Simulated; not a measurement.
# Simulated STM of Ag(100)-p(2x2)-Sn, hollow site

Aim: Tersoff-Hamann images and vacuum spectra of Ag(100)-p(2x2)-Sn, hollow site.

Program: an electronic-structure code. Level of theory: plane-wave DFT, PBE, built-in PAW, in the first sound run; inputs show where later runs differ. Results are calculated unless marked as measured.

### 1. The structure

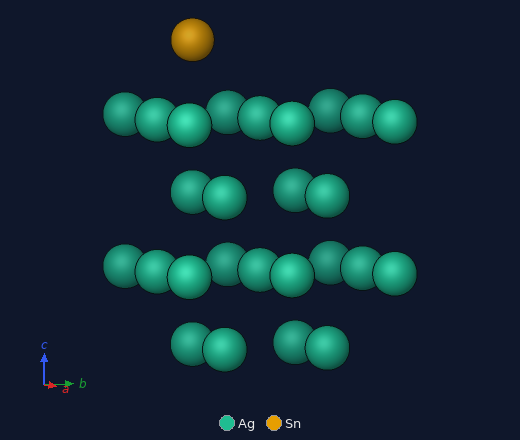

The starting structure, seen from the side, with the c axis up (silver teal, tin orange). Some periodic images of atoms are drawn too.

The cell holds 17 atoms: 16 Ag and 1 Sn. Cell: a = 5.784 Å, b = 5.784 Å, c = 25.186 Å, α = 90.0°, β = 90.0°, γ = 90.0°. Vacuum lies along c.

### 2. Relaxation

The structure is relaxed first, because levels and dipoles at a surface follow the positions of the outer atoms.

input.yaml reads:

```yaml
crystal:
  lattice:
    - [5.7841334701, 0.0, 0.0]
    - [0.0, 5.7841334701, 0.0]
    - [0.0, 0.0, 25.1859019967]
  atoms:
    - { symbol: Ag, position: [0.25, 0.25, 0.3374903945] }
    - { symbol: Ag, position: [0.25, 0.75, 0.3374903945] }
    - { symbol: Ag, position: [0.75, 0.25, 0.3374903945] }
    - { symbol: Ag, position: [0.75, 0.75, 0.3374903945] }
    - { symbol: Ag, position: [0.0, 0.0, 0.4186866129] }
    - { symbol: Ag, position: [0.0, 0.5, 0.4186866129] }
    - { symbol: Ag, position: [0.5, 0.0, 0.4186866129] }
    - { symbol: Ag, position: [0.5, 0.5, 0.4186866129] }
    - { symbol: Ag, position: [0.25, 0.25, 0.4998828313] }
    - { symbol: Ag, position: [0.25, 0.75, 0.4998828313] }
    - { symbol: Ag, position: [0.75, 0.25, 0.4998828313] }
    - { symbol: Ag, position: [0.75, 0.75, 0.4998828313] }
    - { symbol: Ag, position: [0.0, 0.0, 0.5810790498] }
    - { symbol: Ag, position: [0.0, 0.5, 0.5810790498] }
    - { symbol: Ag, position: [0.5, 0.0, 0.5810790498] }
    - { symbol: Ag, position: [0.5, 0.5, 0.5810790498] }
    - { symbol: Sn, position: [0.25, 0.25, 0.6625096055] }
kpoints:
  mp_grid: { grid: [5, 5, 1] }
hamiltonian:
  xc: pbe
scf:
  occupations: { method: fermi_dirac, width: 0.1 }
  convergence: { dr2_threshold: 1.0e-08 }
efield:
  axis: 3
  dipole_correction: true
  ramp_position: 0.97
  ramp_width: 0.06
relax:
  f_tol: 0.015
  max_steps: 90
  constraints: [{ sites: [0, 1, 2, 3, 4, 5, 6, 7] }]
output:
  write_potential: true
  write_density: true
  volumetric_format: npy
```

Started as:

```console
$ dft run input.yaml --threads 4 --pin off --max-ram 12288MiB --backend cpu --events-out ev --progress --plain --runs-dir out
```

Numbers of over 12 decimals in the logs are rounded to 6 here.

What it wrote:

```text
Engine: dft, x86_64-unknown-linux-gnu
Pseudopotentials: kind: paw
Pseudopotential: Ag, paw, valence charge 19, recommended cutoff 420 eV (normal), Ag.paw
Pseudopotential: Sn, paw, valence charge 14, recommended cutoff 420 eV (normal), Sn.paw
Functional definition: PBE
  parameter kappa = 0.804
  parameter beta = 0.066725
  exchange = pbe_x(kappa = kappa, mu = beta*pi^2/3)
  correlation = pbe_c(beta = beta)
Crystal: 17 atoms, lattice volume = 842.625 Å³
Basis set: ecut = 420 eV, 16529 PW (Γ), exchange–correlation on 80×80×360 points (8 copies of the dense FFT grid, shifted against one another)
Bands: 191, of which v1, the nominal top of the filled ones, is band 159 counted from 1 (158 counted from 0)
Symmetry: 8 space group operations
Space group: P4mm (ITA 99), of the structure as read, at distance tolerance 9.4e-5 Å
k-points: 6 of 25
Non-local potential: Ag, projectors of the file, l = 0: 3, l = 1: 2, l = 2: 2, l = 3: 1
Non-local potential: Sn, projectors of the file, l = 0: 2, l = 1: 2, l = 2: 2, l = 3: 2
PAW form: soft (Blöchl's): semilocal exchange-correlation on the pseudo side does not see the compensation charge
PAW one-centre angular grid: Ag, 590 points (default); XC on 64 Gauss nodes
PAW one-centre angular grid: Sn, 590 points (default); XC on 64 Gauss nodes
Initial density: superposition of atomic densities (neutral atoms: chi_scale 0, normalization atom), corrected by the library's trained network
Initial wavefunctions: pseudopotential atomic-orbital guess
Functional: x = pbe(κ = 0.804, μ = 0.219515), c = pbe(β = 0.066725)
SCF iter   1: F=—  HF=-127469.405116 eV  |F-HF|=—  |Δ(HF+E_count)|=         —  Δρ=1.32e-3  dr2=1.20e-1  ethr=1.77e-3  p=0.015 e·Å  D=3.33e-3 V/Å  ΔV_dip=-0.08 eV  dr2_dipole=1.59e-4  V_vac-E_F(+/−)=4.05/4.14 eV  ⟨swp⟩=6.7  Hψ=4614  notcnv=0  defer=64
efield: sawtooth ramp at fractional position 0.9700 (set: `efield.ramp_position`, or a place that a band, a saddle search or an elastic batch's reference lends), width 0.0600; the density the first Hamiltonian is built on has a dipole p = 0.015 e·Å; the dipole correction subtracts the counter field D = 3.33e-3 V/Å, which shifts the + side's vacuum level by -0.08 eV against the − side's; the planar-averaged density in the ramp window peaks in size at 5.6e-6 e/Å³
preconditioner: auto → LDOS  [metal: Δε(μ)=0.041 eV  Ē_g=9.570 eV  σ=0.100 eV  W_gap=0.10  n_scr=166 (ndim 8)  ℏωp=17.6 eV  f_vac=0.593  D(μ)=7.60/eV (n_scr^D=30)  β→1.0]
SCF iter   2: F=—  HF=-127469.417779 eV  |F-HF|=—  |Δ(HF+E_count)|=   1.27e-2  Δρ=9.66e-4  dr2=1.12e-2  ethr=3.77e-5  p=0.010 e·Å  D=2.15e-3 V/Å  ΔV_dip=-0.05 eV  dr2_dipole=4.61e-4  V_vac-E_F(+/−)=4.16/4.21 eV  ⟨swp⟩=2.5  Hψ=2324  notcnv=0  defer=104
SCF iter   3: F=—  HF=-127469.416926 eV  |F-HF|=—  |Δ(HF+E_count)|=   8.53e-4  Δρ=6.96e-4  dr2=7.25e-3  ethr=3.52e-6  p=0.007 e·Å  D=1.57e-3 V/Å  ΔV_dip=-0.04 eV  dr2_dipole=2.63e-4  V_vac-E_F(+/−)=4.17/4.21 eV  ⟨swp⟩=2.3  Hψ=1975  notcnv=0  defer=104
SCF iter   4: F=—  HF=-127469.415782 eV  |F-HF|=—  |Δ(HF+E_count)|=   1.14e-3  Δρ=2.16e-4  dr2=1.57e-3  ethr=2.28e-6  p=0.005 e·Å  D=1.09e-3 V/Å  ΔV_dip=-0.03 eV  dr2_dipole=8.47e-5  V_vac-E_F(+/−)=4.18/4.21 eV  ⟨swp⟩=2.2  Hψ=1483  notcnv=0  defer=104
SCF iter   5: F=—  HF=-127469.415639 eV  |F-HF|=—  |Δ(HF+E_count)|=   1.42e-4  Δρ=1.03e-4  dr2=1.22e-4  ethr=4.93e-7  p=0.004 e·Å  D=7.95e-4 V/Å  ΔV_dip=-0.02 eV  dr2_dipole=1.23e-5  V_vac-E_F(+/−)=4.20/4.22 eV  ⟨swp⟩=2.0  Hψ=1524  notcnv=0  defer=104
SCF iter   6: F=—  HF=-127469.415540 eV  |F-HF|=—  |Δ(HF+E_count)|=   9.90e-5  Δρ=2.31e-5  dr2=9.63e-6  ethr=3.82e-8  p=0.003 e·Å  D=5.87e-4 V/Å  ΔV_dip=-0.01 eV  dr2_dipole=2.17e-6  V_vac-E_F(+/−)=4.20/4.22 eV  ⟨swp⟩=2.0  Hψ=2003  notcnv=0  defer=104
SCF iter   7: F=—  HF=-127469.415093 eV  |F-HF|=—  |Δ(HF+E_count)|=   4.47e-4  Δρ=8.05e-6  dr2=6.93e-7  ethr=3.03e-9  p=0.002 e·Å  D=4.97e-4 V/Å  ΔV_dip=-0.01 eV  dr2_dipole=7.48e-8  V_vac-E_F(+/−)=4.20/4.22 eV  ⟨swp⟩=2.0  Hψ=1651  notcnv=0  defer=105
SCF iter   8: F=—  HF=-127469.415094 eV  |F-HF|=—  |Δ(HF+E_count)|=   7.06e-7  Δρ=2.24e-6  dr2=5.00e-8  ethr=2.18e-10  p=0.002 e·Å  D=4.54e-4 V/Å  ΔV_dip=-0.01 eV  dr2_dipole=5.84e-11  V_vac-E_F(+/−)=4.20/4.22 eV  ⟨swp⟩=2.0  Hψ=1598  notcnv=0  defer=105
SCF iter   9: F=—  HF=-127469.415094 eV  |F-HF|=—  |Δ(HF+E_count)|=   8.56e-8  Δρ=1.03e-6  dr2=1.32e-8  ethr=3.14e-12  p=0.002 e·Å  D=4.46e-4 V/Å  ΔV_dip=-0.01 eV  dr2_dipole=5.18e-10  V_vac-E_F(+/−)=4.20/4.22 eV  ⟨swp⟩=9.0  Hψ=7140  notcnv=0
SCF iter  10: F=-127469.415094 eV  HF=-127469.415094 eV  |F-HF|=2.55e-9  |Δ(HF+E_count)|=   1.88e-8  Δρ=2.92e-7  dr2=1.73e-9  ethr=3.14e-12  p=0.002 e·Å  D=4.43e-4 V/Å  ΔV_dip=-0.01 eV  dr2_dipole=1.82e-10  V_vac-E_F(+/−)=4.20/4.22 eV  ⟨swp⟩=8.0  Hψ=6653  notcnv=0
SCF 1 converged in 10 iterations: F = -127469.415094 eV  dr2 = 1.73e-9
  greatest PAW one-centre occupation: 1.000 electrons in one spin orbital (limit 2), on the Ag atom at site 11 (counted from 0), in its partial waves of l = 0
relax step   1: F+E_penalty+E_count = -127469.41509428 eV  Δ(F+E_penalty+E_count) = +0.000e0 eV  max|allowed force component| = 5.929e-1 eV/Å  Δτ_max = 0.0000 Å  (10 SCF iters, accepted)
Initial density: handed on by an earlier stage of this run
Initial wavefunctions: those handed on with the density
iter 1 solved again at ethr=7.36e-5 eV; its pass at ethr=3.10e-3 eV (dr2=2.34e-1 eV) is discarded
SCF iter   1: F=—  HF=-127469.577072 eV  |F-HF|=—  |Δ(HF+E_count)|=         —  Δρ=4.44e-3  dr2=2.28e-1  ethr=7.36e-5  p=0.002 e·Å  D=4.43e-4 V/Å  ΔV_dip=-0.01 eV  dr2_dipole=4.25e-2  V_vac-E_F(+/−)=4.25/4.26 eV  ⟨swp⟩=2.0  Hψ=4402  notcnv=0  defer=106
efield: sawtooth ramp at fractional position 0.9700 (set: `efield.ramp_position`, or a place that a band, a saddle search or an elastic batch's reference lends), width 0.0600; the density the first Hamiltonian is built on has a dipole p = 0.002 e·Å; the dipole correction subtracts the counter field D = 4.43e-4 V/Å, which shifts the + side's vacuum level by -0.01 eV against the − side's; the planar-averaged density in the ramp window peaks in size at 1.9e-6 e/Å³
preconditioner: auto → LDOS  [metal: Δε(μ)=0.042 eV  Ē_g=9.564 eV  σ=0.100 eV  W_gap=0.10  n_scr=166 (ndim 8)  ℏωp=17.6 eV  f_vac=0.588  D(μ)=7.83/eV (n_scr^D=30)  β→1.0]
SCF iter   2: F=—  HF=-127469.557768 eV  |F-HF|=—  |Δ(HF+E_count)|=   1.93e-2  Δρ=3.26e-3  dr2=2.68e-1  ethr=7.18e-5  p=-0.008 e·Å  D=-1.80e-3 V/Å  ΔV_dip=0.05 eV  dr2_dipole=6.87e-2  V_vac-E_F(+/−)=4.27/4.22 eV  ⟨swp⟩=2.0  Hψ=1980  notcnv=0  defer=106
[...]
SCF 3 converged in 9 iterations: F = -127469.533143 eV  dr2 = 5.41e-9
relax step   3: F+E_penalty+E_count = -127469.53314284 eV  Δ(F+E_penalty+E_count) = -1.012e-2 eV  max|allowed force component| = 1.556e-2 eV/Å  Δτ_max = 0.0699 Å  (9 SCF iters, accepted)
SCF iter   1: F=—  HF=-127469.533774 eV  |F-HF|=—  |Δ(HF+E_count)|=         —  Δρ=8.03e-5  dr2=5.01e-5  ethr=1.87e-7  p=-0.017 e·Å  D=-3.66e-3 V/Å  ΔV_dip=0.09 eV  dr2_dipole=5.41e-7  V_vac-E_F(+/−)=4.29/4.20 eV  ⟨swp⟩=3.2  Hψ=2586  notcnv=0  defer=106
efield: sawtooth ramp at fractional position 0.9700 (set: `efield.ramp_position`, or a place that a band, a saddle search or an elastic batch's reference lends), width 0.0600; the density the first Hamiltonian is built on has a dipole p = -0.017 e·Å; the dipole correction subtracts the counter field D = -3.66e-3 V/Å, which shifts the + side's vacuum level by +0.09 eV against the − side's; the planar-averaged density in the ramp window peaks in size at 2.1e-6 e/Å³
preconditioner: auto → LDOS  [metal: Δε(μ)=0.046 eV  Ē_g=9.608 eV  σ=0.100 eV  W_gap=0.11  n_scr=166 (ndim 8)  ℏωp=17.6 eV  f_vac=0.591  D(μ)=7.66/eV (n_scr^D=30)  β→1.0]
SCF iter   2: F=—  HF=-127469.533742 eV  |F-HF|=—  |Δ(HF+E_count)|=   3.12e-5  Δρ=4.79e-5  dr2=3.24e-5  ethr=1.57e-8  p=-0.017 e·Å  D=-3.64e-3 V/Å  ΔV_dip=0.09 eV  dr2_dipole=1.35e-6  V_vac-E_F(+/−)=4.29/4.20 eV  ⟨swp⟩=2.0  Hψ=2175  notcnv=0  defer=106
SCF iter   3: F=—  HF=-127469.533785 eV  |F-HF|=—  |Δ(HF+E_count)|=   4.22e-5  Δρ=1.51e-5  dr2=4.01e-6  ethr=1.02e-8  p=-0.017 e·Å  D=-3.63e-3 V/Å  ΔV_dip=0.09 eV  dr2_dipole=6.11e-7  V_vac-E_F(+/−)=4.29/4.20 eV  ⟨swp⟩=2.0  Hψ=1744  notcnv=0  defer=106
SCF iter   4: F=—  HF=-127469.533303 eV  |F-HF|=—  |Δ(HF+E_count)|=   4.82e-4  Δρ=1.08e-5  dr2=1.36e-6  ethr=1.26e-9  p=-0.017 e·Å  D=-3.62e-3 V/Å  ΔV_dip=0.09 eV  dr2_dipole=1.57e-7  V_vac-E_F(+/−)=4.29/4.20 eV  ⟨swp⟩=2.0  Hψ=1997  notcnv=0  defer=106
SCF iter   5: F=—  HF=-127469.533303 eV  |F-HF|=—  |Δ(HF+E_count)|=   1.05e-7  Δρ=3.98e-6  dr2=2.09e-7  ethr=4.26e-10  p=-0.017 e·Å  D=-3.62e-3 V/Å  ΔV_dip=0.09 eV  dr2_dipole=3.17e-8  V_vac-E_F(+/−)=4.29/4.20 eV  ⟨swp⟩=2.0  Hψ=1991  notcnv=0  defer=106
SCF iter   6: F=—  HF=-127469.533303 eV  |F-HF|=—  |Δ(HF+E_count)|=   1.20e-8  Δρ=1.01e-6  dr2=1.37e-8  ethr=6.58e-11  p=-0.017 e·Å  D=-3.61e-3 V/Å  ΔV_dip=0.09 eV  dr2_dipole=1.72e-9  V_vac-E_F(+/−)=4.29/4.20 eV  ⟨swp⟩=2.2  Hψ=1897  notcnv=0  defer=106
SCF iter   7: F=-127469.533303 eV  HF=-127469.533303 eV  |F-HF|=1.59e-8  |Δ(HF+E_count)|=   3.41e-9  Δρ=4.05e-7  dr2=1.33e-9  ethr=3.14e-12  p=-0.017 e·Å  D=-3.61e-3 V/Å  ΔV_dip=0.09 eV  dr2_dipole=3.29e-11  V_vac-E_F(+/−)=4.29/4.20 eV  ⟨swp⟩=8.0  Hψ=6688  notcnv=0
SCF 4 converged in 7 iterations: F = -127469.533303 eV  dr2 = 1.33e-9
relax step   4: F+E_penalty+E_count = -127469.53330256 eV  Δ(F+E_penalty+E_count) = -1.597e-4 eV  max|allowed force component| = 2.879e-3 eV/Å  Δτ_max = 0.0041 Å  (7 SCF iters, accepted)
NSCF: frozen V_eff on 6 k-points
the band table was solved once a step of the walk had ended and its energy, with any forces and stress, was formed, with the checks that follow a solve (5367 applications of the Hamiltonian). They found nothing against the state; the energy, forces and stress were not computed again (output.eigenvalues in the input reference)
WARN: The output density's exchange-correlation potential varies sharply where the density is thin. Do not read a vacuum level from v_tot or v_xc, or from such a field of the output density. On a cell that repeats whose density bears no net charge and no dipole along the vacuum's axis use v_es (v_loc + v_h of the components); under efield.dipole_correction with no amplitude use v_es + v_field, which holds any externa [...]
SCF converged after 7 iterations
Free energy (F): -127469.533303 eV
Harris-Foulkes:  -127469.533303 eV  (|F-HF|=1.59e-8)
Internal energy: -127469.293391 eV  (E = F + TS)
E sigma→0 (E₀):  -127469.413347 eV
Entropy (-TS):   -0.239911 eV (-14.112 meV/atom)
Fermi energy:    3.247308 eV
Dipole field:    D = -0.003610 V/Å  (p = -0.016812 e·Å, saw-weighted, corrected)
Work function:   Φ+ = 4.2905 eV   Φ− = 4.1995 eV
Levels:          The Fermi level and band energies are counted from a zero that moves with the ramp; work functions are not
--- Per-component energies (eV) ---
  E_band       = -8185.413372
  E_kinetic    = 8619.576241
  E_local      = -527618.705729  (includes V_loc(G=0)·N_el)
  E_nonlocal   = 1249.875135
  E_hartree    = 260176.882116
  E_xc         = -3333.956376
  E_vxc        = -3844.911756  (∫ρ·V_xc dr)
  E_paw        = -66570.808955  (= ΣΔE_a)
  E_vpaw       = -6944.149096  (= ΣTr[D̂ρ^β])
  E_aug_tail   = 0.005167  (compensation charges beyond the density's cutoff)
  E_efield     = 0.000030  (sawtooth field / dipole correction)
  E_vefield    = -0.868134  (∫n·V_field dr)
  E_ewald      = 200007.838980
  E_smearing   = -0.239911  (= −TS)
  E_closure    = -0.000000  (closes the sum)
  Σ components = -127469.533303   (vs F -127469.533303, Δ=0.00e0)
--- Forces (eV/Å), atoms counted from 1 ---
  atom   1  Ag    -0.00000000     0.00000000    -0.10813880
  atom   2  Ag    -0.00000000     0.00000000    -0.09667095
  atom   3  Ag    -0.00000000    -0.00000000    -0.09667095
  atom   4  Ag    -0.00000000     0.00000000    -0.06921505
  atom   5  Ag     0.02282361     0.02282361     0.09310933
  atom   6  Ag     0.02282361    -0.02282361     0.09310933
  atom   7  Ag    -0.02282361     0.02282361     0.09310933
  atom   8  Ag    -0.02282361    -0.02282361     0.09310933
  atom   9  Ag     0.00000000     0.00000000     0.00033920
  atom  10  Ag    -0.00000000    -0.00000000    -0.00093249
  atom  11  Ag     0.00000000    -0.00000000    -0.00093249
  atom  12  Ag    -0.00000000     0.00000000    -0.00195571
  atom  13  Ag     0.00287855     0.00287855     0.00113619
  atom  14  Ag     0.00287855    -0.00287855     0.00113619
  atom  15  Ag    -0.00287855     0.00287855     0.00113619
  atom  16  Ag    -0.00287855    -0.00287855     0.00113619
  atom  17  Sn    -0.00000000     0.00000000    -0.00280764
  max |Σ_I F_I| component: 2.78e-6 eV/Å
--- Band table (eV; the first three rows and the last of 6) ---
  k-point 0: bands = [... 155 lower, 2.7876, 2.8295, 2.8318, 3.2269, 3.2934, 3.3204, 3.3204, 3.4347, ... 28 higher]
  k-point 1: bands = [... 155 lower, 2.7576, 2.9925, 3.0006, 3.1864, 3.4518, 3.5264, 3.7964, 4.2305, ... 28 higher]
  k-point 2: bands = [... 155 lower, 2.2195, 3.2260, 3.2815, 3.6416, 3.8059, 4.0783, 4.3333, 4.4741, ... 28 higher]
  k-point 5: bands = [... 155 lower, 1.2469, 1.5766, 2.0434, 2.4969, 2.8036, 3.2790, 3.7497, 4.4553, ... 28 higher]
--- Relaxed structure (4 steps of the walk, 4 accepted, 0 SCFs on fresh bases) ---
  F+E_penalty+E_count = -127469.53330256 eV   max|allowed force component| = 2.879e-3 eV/Å
  atoms:
    - { symbol: Ag, position: [0.250000, 0.250000, 0.3374903945] }
    - { symbol: Ag, position: [0.250000, 0.750000, 0.3374903945] }
    - { symbol: Ag, position: [0.750000, 0.250000, 0.3374903945] }
    - { symbol: Ag, position: [0.750000, 0.750000, 0.3374903945] }
    - { symbol: Ag, position: [0.0, 0.0, 0.4186866129] }
    - { symbol: Ag, position: [0.0, 0.500000, 0.4186866129] }
    - { symbol: Ag, position: [0.500000, 0.0, 0.4186866129] }
    - { symbol: Ag, position: [0.500000, 0.500000, 0.4186866129] }
    - { symbol: Ag, position: [0.250000, 0.250000, 0.502708] }
    - { symbol: Ag, position: [0.250000, 0.750000, 0.502422] }
    - { symbol: Ag, position: [0.750000, 0.250000, 0.502422] }
    - { symbol: Ag, position: [0.750000, 0.750000, 0.502382] }
    - { symbol: Ag, position: [-0.00569033, -0.00569033, 0.586268] }
    - { symbol: Ag, position: [-0.00569033, 0.505690, 0.586268] }
    - { symbol: Ag, position: [0.505690, -0.00569033, 0.586268] }
    - { symbol: Ag, position: [0.505690, 0.505690, 0.586268] }
    - { symbol: Sn, position: [0.250000, 0.250000, 0.659813] }
```

Run time: 76 s. Hardware: 4 threads of Intel Xeon Platinum 8488C (Sapphire Rapids), shared host; peak memory 3.3 GiB; 4.9 min of CPU time.

Relaxation path:

| step | energy less that of the first step (eV) | largest force component (eV/Å) |
| --- | --- | --- |
| 1 | 0.0000 | 0.5929 |
| 2 | -0.1079 | 0.0742 |
| 3 | -0.1180 | 0.0156 |
| 4 | -0.1182 | 0.0029 |

The run keeps the 8 symmetry operations that it works with, so distortions that break them were not tested.

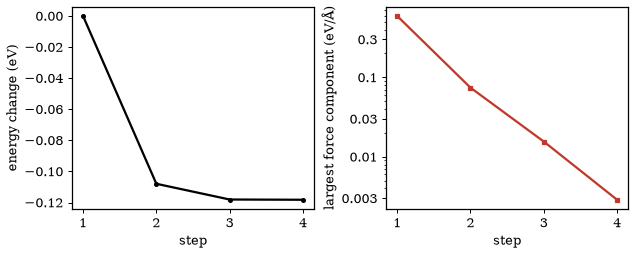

Energy and largest force along the relaxation.

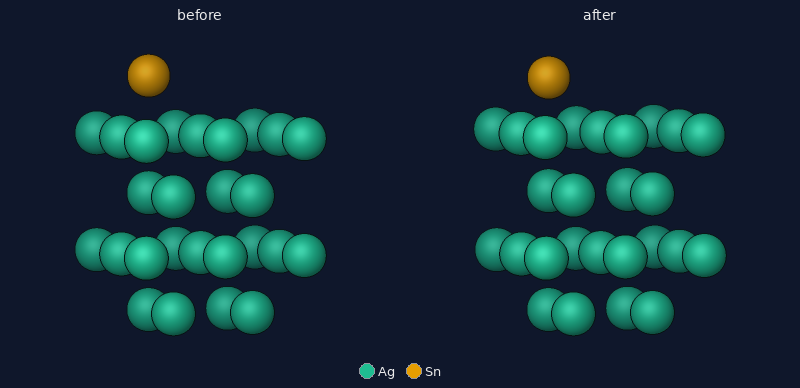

The structure before and after the relaxation, drawn at the same scale.

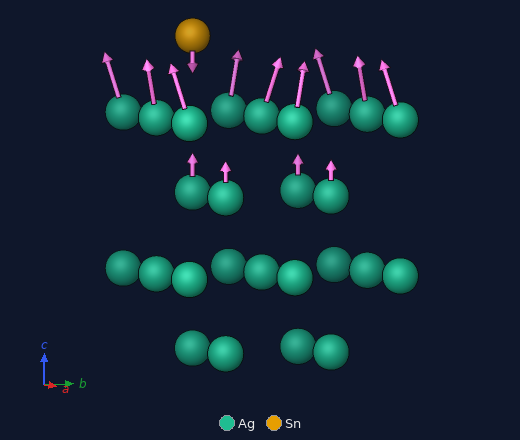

Displacements in the relaxation, exaggerated; the longest in the cell stands for 0.14 Å. Some periodic images of atoms are drawn too.

The atoms that moved most (Å):

| atom | dx | dy | dz | length |
| --- | --- | --- | --- | --- |
| Ag13 | -0.033 | -0.033 | 0.131 | 0.139 |
| Ag15 | 0.033 | -0.033 | 0.131 | 0.139 |
| Ag14 | -0.033 | 0.033 | 0.131 | 0.139 |
| Ag16 | 0.033 | 0.033 | 0.131 | 0.139 |
| Ag9 | 0.000 | 0.000 | 0.071 | 0.071 |
| Sn17 | 0.000 | 0.000 | -0.068 | 0.068 |
| Ag11 | 0.000 | 0.000 | 0.064 | 0.064 |
| Ag10 | 0.000 | 0.000 | 0.064 | 0.064 |

The relaxed structure:

```cif
data_structure
_symmetry_space_group_name_H-M 'P 1'
_symmetry_Int_Tables_number 1
_cell_length_a 5.7841
_cell_length_b 5.7841
_cell_length_c 25.1859
_cell_angle_alpha 90.000
_cell_angle_beta 90.000
_cell_angle_gamma 90.000
_cell_volume 842.62
loop_
_atom_site_label
_atom_site_type_symbol
_atom_site_fract_x
_atom_site_fract_y
_atom_site_fract_z
_atom_site_occupancy
Ag1 Ag 0.25000 0.25000 0.33749 1
Ag2 Ag 0.25000 0.75000 0.33749 1
Ag3 Ag 0.75000 0.25000 0.33749 1
Ag4 Ag 0.75000 0.75000 0.33749 1
Ag5 Ag 0.00000 0.00000 0.41869 1
Ag6 Ag 0.00000 0.50000 0.41869 1
Ag7 Ag 0.50000 0.00000 0.41869 1
Ag8 Ag 0.50000 0.50000 0.41869 1
Ag9 Ag 0.25000 0.25000 0.50271 1
Ag10 Ag 0.25000 0.75000 0.50242 1
Ag11 Ag 0.75000 0.25000 0.50242 1
Ag12 Ag 0.75000 0.75000 0.50238 1
Ag13 Ag 0.99431 0.99431 0.58627 1
Ag14 Ag 0.99431 0.50569 0.58627 1
Ag15 Ag 0.50569 0.99431 0.58627 1
Ag16 Ag 0.50569 0.50569 0.58627 1
Sn17 Sn 0.25000 0.25000 0.65981 1
```

This step gave:

```yaml
energy_at_zero_smearing: -127469.4133 eV
work_function_upper_face: 4.290 eV
work_function_lower_face: 4.200 eV
dipole_along_the_normal: -0.01681 e·Å
step_between_the_vacuum_levels: 0.09093 eV
```

The relaxation took 4 steps and lowered the energy by 0.12 eV; the largest force on the free atoms ends at 0.0029 eV/Å.

The work function of the upper face is 4.29 eV.

(Part 1 of 3 ends here.)

[Logs are printed without paths, hosts, clocks, repeated set-up lines and the standing remarks that a program may print on its own settings, such as how far it seeks lower states.]

[Hosts, paths, dates, database ids (printed as entryN), source tags and the programs' standing remarks are cut or masked in the printed files.]
